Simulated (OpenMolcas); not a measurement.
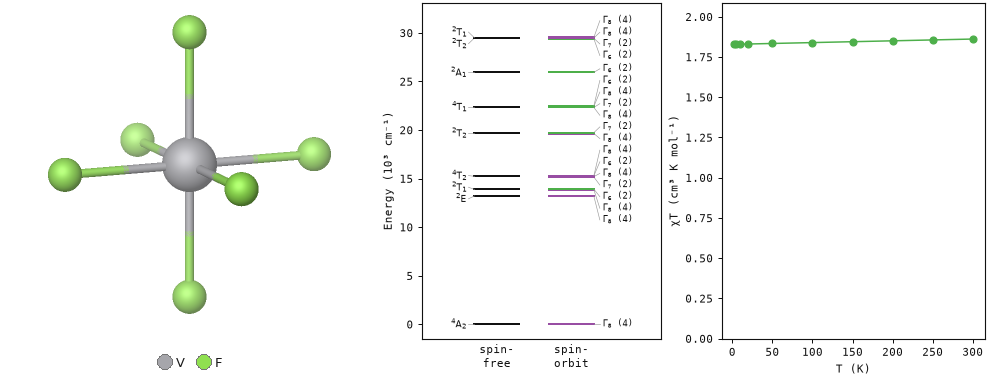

V²⁺ (3d³) as a dopant in KMgF₃, a cluster with its 6 nearest F⁻ at 1.986 Å (octahedron) embedded in model potentials and point charges; the geometry was set, not optimised, and its levels and susceptibility. Labels give the representation in O, Td, D4 or D3 as the site allows (double group for half-integer spin) where it could be assigned and, in brackets, the degeneracy; spin-free states, where drawn, share the zero of the spin-orbit levels. Computed with OpenMolcas: state-averaged SS-CASPT2, IPEA shift 0.5, imaginary shift 0.1 hartree, closed shells 3s 3p correlated, active space 3 electrons in the shell 3d, basis ANO-RCC-VTZP on the metal and ANO-RCC-VDZP on the ligands, DKH2 scalar Hamiltonian, spin-orbit coupling by RASSI with atomic mean-field integrals. Powder susceptibility by Van Vleck's formula.

**Give the ground level, the first gap and the ligand-field bands.**

The ground level is Γ₈, 4-fold degenerate, 100 % from states of spin multiplicity 4. The next level lies at 13,200 cm⁻¹ (Γ₈). The lowest spin-free state is ⁴A₂, from the free-ion F term; of the same spin there follow at 15,200 cm⁻¹ (⁴T₂) and 22,400 cm⁻¹ (⁴T₁) above it. χT is 1.83 cm³ K mol⁻¹ at 2 K and 1.86 at 300 K, an effective moment of 3.86 μB.

Caveat: the geometry is set by hand, with no relaxation and no charge compensation.

Time and hardware: the OpenMolcas run behind this (15 atoms in its input) took 3.6 min on one thread of Arm Neoverse V2. The command was `OMP_NUM_THREADS=1 MOLCAS_MEM=2457 MOLCAS_PROJECT=a pymolcas a.inp > a.log`. The host was shared, so the time is rough.
